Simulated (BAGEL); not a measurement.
# C2H2F2 (SMILES F/C=C\F): PBE0/6-311+G(d,p) (density fitting with qzvpp-jkfit)

Aim: the energy change on altering one bond length of C2H2F2 at PBE0/6-311+G** (density fitting with qzvpp-jkfit), from 2 runs. 

The calculation is run with BAGEL 1.2.2.

2 further runs of the same task are left out: 2 set aside as unsound or not needed.

## (1) The structure to begin with

The species is C2H2F2 (6 atoms), meant as a singlet with charge 0. SMILES: `F/C=C\F`. The shape is that of a GFN2-xTB optimisation.

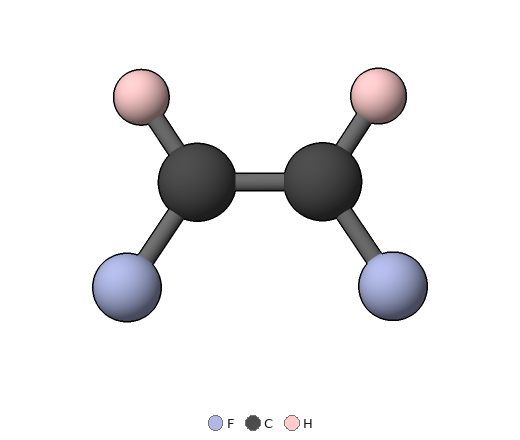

The structure, seen from a chosen angle (fluorine light blue, carbon dark grey, hydrogen pink).

## (2) A single-point energy at PBE0/6-311+G(d,p) (density fitting with qzvpp-jkfit)

File job.json:

```json
{ "bagel" : [

{
  "title" : "molecule",
  "basis" : "6-311+gss.json",
  "df_basis" : "qzvpp-jkfit",
  "angstrom" : true,
  "geometry" : [
    { "atom" : "F", "xyz" : [    0.192360,   -0.836360,   -1.520840 ] },
    { "atom" : "C", "xyz" : [    0.405210,    0.027280,   -0.525710 ] },
    { "atom" : "C", "xyz" : [   -0.327390,    0.076410,    0.572410 ] },
    { "atom" : "F", "xyz" : [   -1.362570,   -0.733090,    0.808990 ] },
    { "atom" : "H", "xyz" : [    1.239650,    0.687180,   -0.705780 ] },
    { "atom" : "H", "xyz" : [   -0.147270,    0.778580,    1.370930 ] }
  ]
},
{ "title" : "ks", "xc_func" : "pbe0", "charge" : 0 },
{ "title" : "print", "file" : "orbitals.molden", "orbitals" : true }

]}
```

The basis set 6-311+G** is read from a file made from the Basis Set Exchange's data (not shown).

Started as:

```
BAGEL_NUM_THREADS=1 BAGEL job.json > job.out
```

The log of the run:

```text
* using 1 threads per process

  ===============================================================
  ===============================================================

  *** Geometry ***

  { "atom" : "F", "xyz" : [      0.363508,     -1.580491,     -2.873971 ] },
  { "atom" : "C", "xyz" : [      0.765736,      0.051552,     -0.993448 ] },
  { "atom" : "C", "xyz" : [     -0.618677,      0.144394,      1.081698 ] },
  { "atom" : "F", "xyz" : [     -2.574884,     -1.385339,      1.528770 ] },
  { "atom" : "H", "xyz" : [      2.342599,      1.298582,     -1.333731 ] },
  { "atom" : "H", "xyz" : [     -0.278300,      1.471303,      2.590682 ] },

  Number of auxiliary basis functions:      340

  Since a DF basis is specified, we compute 2- and 3-index integrals:
    o Being stored without compression. Storage requirement is 0.027 GB

  Number of basis functions:      100
  Number of electrons      :       32

    * METHOD: MOLECULE                             0.13

  *** Kohn-Sham DFT ***

    * Removing 9591 points whose weight is below 1.00e-10
    * Grid points: 79845

  === Nuclear Repulsion ===
   113.6076176876

       - DIIS with orbital gradients will be used.

  === KS iteration (pbe0 / 6-311+gss.json) ===
      0       -238.57560729          0.24625643           0.22
      1       -217.72241109          0.16891042           0.22
      2       -248.86392400          0.21255406           0.23
      3       -267.88371700          0.13164003           0.23
      4       -272.64105966          0.10868769           0.23
      5       -274.10184772          0.08833617           0.23
      6       -275.43773502          0.06599773           0.22
      7       -276.09928342          0.05275387           0.22
      8       -276.81573643          0.01087270           0.22
      9       -276.84436527          0.00546214           0.22
     10       -276.85277957          0.00121541           0.22
     11       -276.85316540          0.00011707           0.23
     12       -276.85316844          0.00005627           0.23
     13       -276.85316900          0.00003126           0.23
     14       -276.85316928          0.00000206           0.23
     15       -276.85316928          0.00000083           0.23
     16       -276.85316928          0.00000022           0.23
     17       -276.85316928          0.00000020           0.23
     18       -276.85316928          0.00000002           0.23
     19       -276.85316928          0.00000001           0.23
     20       -276.85316928          0.00000001           0.23
    * SCF iteration converged.

    * Permanent dipole moment:
           (   -0.550265,    -0.737427,    -0.333683) a.u.

    * METHOD: KS                                   5.11

    * METHOD: PRINT                                0.03

  ===============================================================
```

Run time: 5.4 s. Hardware: 1 thread of Arm Neoverse V1, shared host; peak memory 0.37 GiB.

## (3) The distorted shape, same level

File calc.json:

```json
{ "bagel": [

{
  "title": "molecule",
  "basis": "6-311+gss.json",
  "df_basis": "qzvpp-jkfit",
  "angstrom": true,
  "geometry": [
    { "atom": "F", "xyz": [    0.412156,   -0.851100,   -1.850299 ] },
    { "atom": "C", "xyz": [    0.625006,    0.012540,   -0.855169 ] },
    { "atom": "C", "xyz": [   -0.327390,    0.076410,    0.572410 ] },
    { "atom": "F", "xyz": [   -1.362570,   -0.733090,    0.808990 ] },
    { "atom": "H", "xyz": [    1.459446,    0.672440,   -1.035239 ] },
    { "atom": "H", "xyz": [   -0.147270,    0.778580,    1.370930 ] }
  ]
},
{
  "title": "ks",
  "xc_func": "pbe0",
  "charge": 0
},
{
  "title": "print",
  "file": "orbitals.molden",
  "orbitals": true
}

]}
```

The basis set 6-311+G** is read from a file made from the Basis Set Exchange's data (not shown).

Started as:

```
BAGEL_NUM_THREADS=1 BAGEL calc.json > calc.out
```

The log of the run:

```text
* using 1 threads per process

  ===============================================================
  ===============================================================

  *** Geometry ***

  { "atom" : "F", "xyz" : [      0.778862,     -1.608346,     -3.496558 ] },
  { "atom" : "C", "xyz" : [      1.181090,      0.023697,     -1.616035 ] },
  { "atom" : "C", "xyz" : [     -0.618677,      0.144394,      1.081698 ] },
  { "atom" : "F", "xyz" : [     -2.574884,     -1.385339,      1.528770 ] },
  { "atom" : "H", "xyz" : [      2.757953,      1.270727,     -1.956318 ] },
  { "atom" : "H", "xyz" : [     -0.278300,      1.471303,      2.590682 ] },

  Number of auxiliary basis functions:      340

  Since a DF basis is specified, we compute 2- and 3-index integrals:
    o Being stored without compression. Storage requirement is 0.027 GB

  Number of basis functions:      100
  Number of electrons      :       32

    * METHOD: MOLECULE                             0.13

  *** Kohn-Sham DFT ***

    * Removing 8865 points whose weight is below 1.00e-10
    * Grid points: 80571

  === Nuclear Repulsion ===
   104.4450164183

       - DIIS with orbital gradients will be used.

  === KS iteration (pbe0 / 6-311+gss.json) ===
      0       -237.78774470          0.24231036           0.23
      1       -219.93653921          0.15242327           0.23
      2       -246.21094352          0.21983184           0.23
      3       -265.92701664          0.14117183           0.23
      4       -270.61355710          0.12378401           0.23
      5       -271.53479714          0.11596531           0.23
      6       -271.76173679          0.11762343           0.23
      7       -256.82309288          0.17724431           0.23
      8       -276.36972137          0.03353951           0.23
      9       -276.66618725          0.01621601           0.23
     10       -276.74089250          0.00785721           0.23
     11       -276.75197943          0.00443460           0.23
     12       -276.75635727          0.00246476           0.23
     13       -276.75822439          0.00075994           0.23
     14       -276.75838317          0.00020428           0.23
     15       -276.75839604          0.00001679           0.23
     16       -276.75839612          0.00000544           0.23
     17       -276.75839611          0.00000677           0.23
     18       -276.75839612          0.00000111           0.23
     19       -276.75839612          0.00000087           0.23
     20       -276.75839612          0.00000013           0.23
     21       -276.75839612          0.00000009           0.23
     22       -276.75839612          0.00000003           0.23
     23       -276.75839612          0.00000001           0.23
    * SCF iteration converged.

    * Permanent dipole moment:
           (   -0.493573,    -0.661197,    -0.298836) a.u.

    * METHOD: KS                                   5.90

    * METHOD: PRINT                                0.03

  ===============================================================
```

Wall time 6.3 s (1 thread of Arm Neoverse V1, shared host); peak memory 0.37 GiB.

## (4) What came out

Level: PBE0/6-311+G** (density fitting with qzvpp-jkfit).

| quantity | value |
| --- | --- |
| first shape: total energy | -276.85317 Eh |
| first shape: dipole moment | 2.49 D |
| first shape: HOMO energy | -7.76 eV |
| first shape: LUMO energy | 0.17 eV |
| first shape: HOMO–LUMO gap | 7.93 eV |
| distorted shape: total energy | -276.75840 Eh |
| distorted shape: dipole moment | 2.23 D |
| distorted shape: HOMO energy | -6.55 eV |
| distorted shape: LUMO energy | -1.64 eV |
| distorted shape: HOMO–LUMO gap | 4.91 eV |
| energy change with the C2–C3 bond stretched from 1.321 to 1.717 Å | 2.579 eV |

What this shows: With the C2–C3 bond stretched from 1.321 to 1.717 Å the energy rises by 2.58 eV (59 kcal/mol). The first shape isn't relaxed at this level, so the change isn't measured from a minimum.
